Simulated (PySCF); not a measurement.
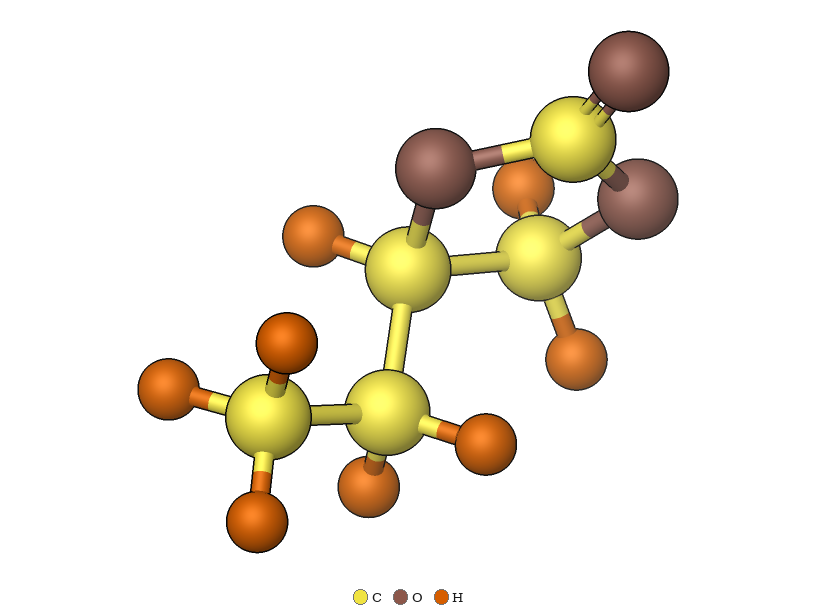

A ball-and-stick model of a molecule.

What does the picture show?

It has 16 atoms: 5 carbon, 8 hydrogen and 3 oxygen (C5H8O3). Its SMILES string is `CC[C@@H]1COC(=O)O1`. Independent rings (smallest set): 1 of 5 members. This geometry has C1 symmetry. Coordination: 4 C tetrahedral; 2 O bent; 1 C trigonal planar.

The parts below concern this one geometry. Atoms keep their numbers from picture to picture. The geometry was computed by an optimisation with PBE0-D3(BJ)/def2-SVP. No frequency run is at hand to confirm it as a minimum.

## Dipole moment

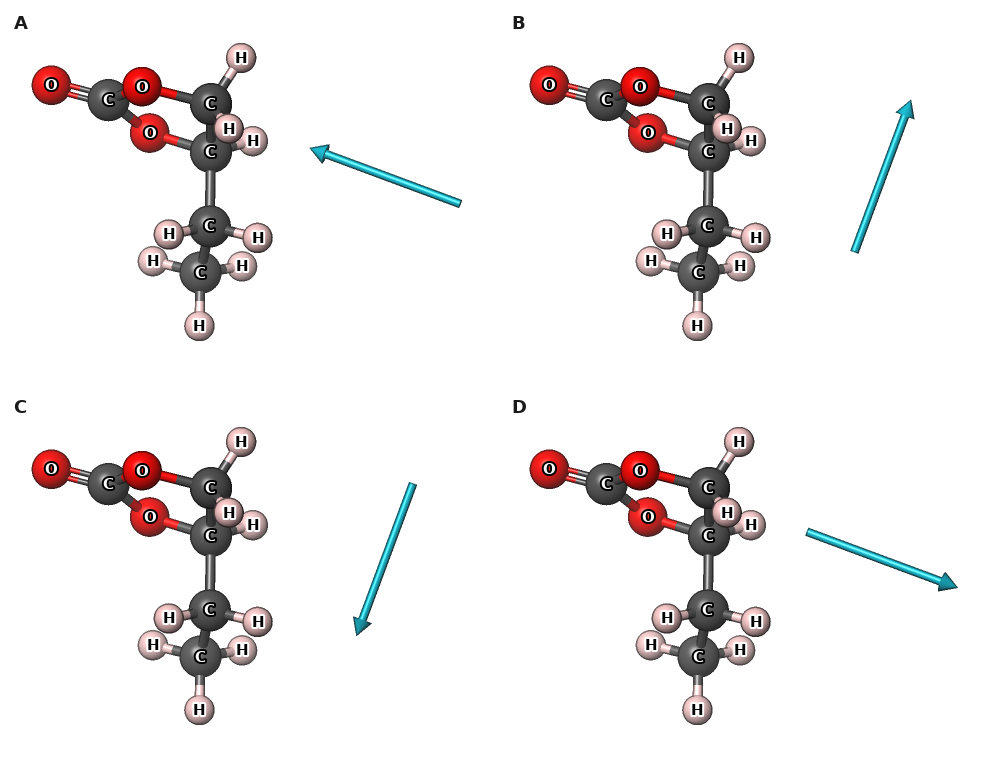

The same molecule four times, each with an arrow. No frequency run is at hand to confirm it as a minimum. Level of theory: PBE0/def2-SVPD, gas phase (PySCF 2.14.0).

Which arrow points along the dipole moment, from the negative to the positive end?

Answer. D. The dipole moment is 5.52 D.

## Bond orders

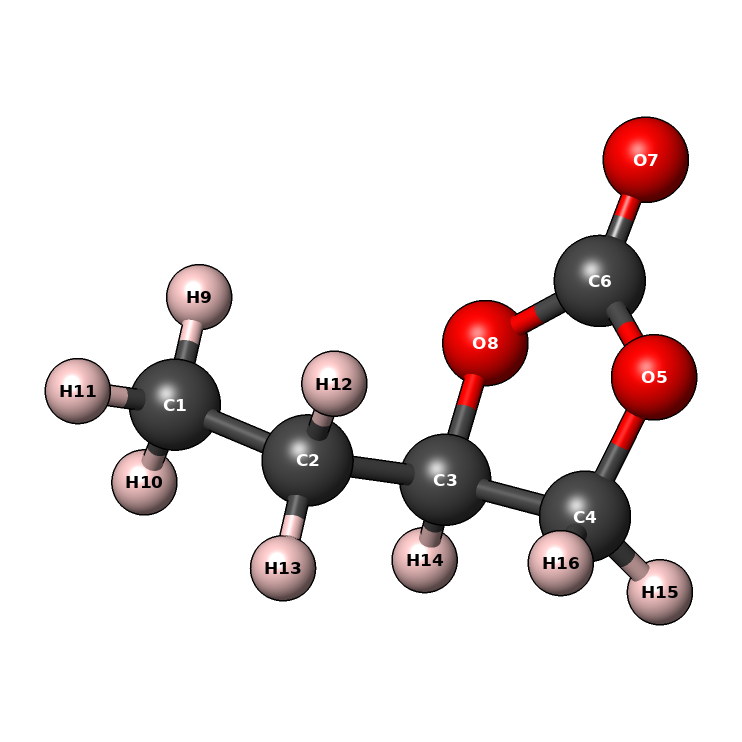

Every bond is drawn as one stick. No frequency run is at hand to confirm it as a minimum. Level of theory: PBE0/pcSseg-1 (PySCF 2.14.0).

List the Mayer bond orders of C1–C2, C2–C3, C3–C4, C3–O8, C4–O5, O5–C6, C6–O7, C6–O8 (bonds between heavy atoms, one of each equivalent set).

```
 bond  Mayer order  length (Å)
C1–C2         1.06       1.518
C2–C3         0.98       1.518
C3–C4         1.01       1.532
C3–O8         0.86       1.426
C4–O5         0.88       1.413
O5–C6         1.05       1.349
C6–O7         2.06       1.186
C6–O8         1.06       1.348
```

## Core levels

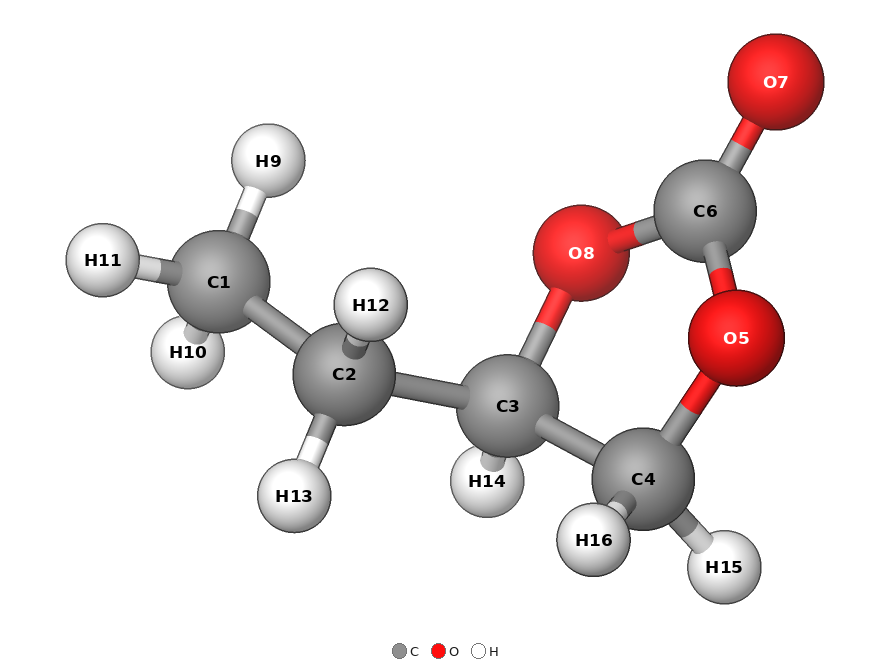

No frequency run is at hand to confirm it as a minimum. Method: delta-SCF UKS SCAN, pcX-2 on the ionised atom, pcseg-1 elsewhere, spin-free X2C (PySCF 2.14.0).

Give the core-electron binding energies (to vacuum) of C1 1s, C2 1s, C3 1s, C4 1s, O5 1s, C6 1s, O7 1s, O8 1s.

```
atom  level  binding energy (eV)
  C1     1s                291.0
  C2     1s                291.3
  C3     1s                293.0
  C4     1s                293.2
  O5     1s                539.9
  C6     1s                296.0
  O7     1s                537.8
  O8     1s                539.7
```

Cost: 4 timed runs behind this (inputs of 16 atoms) needed 22 s to 5.3 min of wall time each, on one thread (processor not recorded). Among them: PBE0/pcSseg-1 NMR shielding, 22 s; PBE0-D3(BJ)/def2-SVP geometry optimisation, 2 min; TDDFT PBE0/def2-SVPD, 5.3 min. The times give a sense of scale, and aren't a controlled comparison.
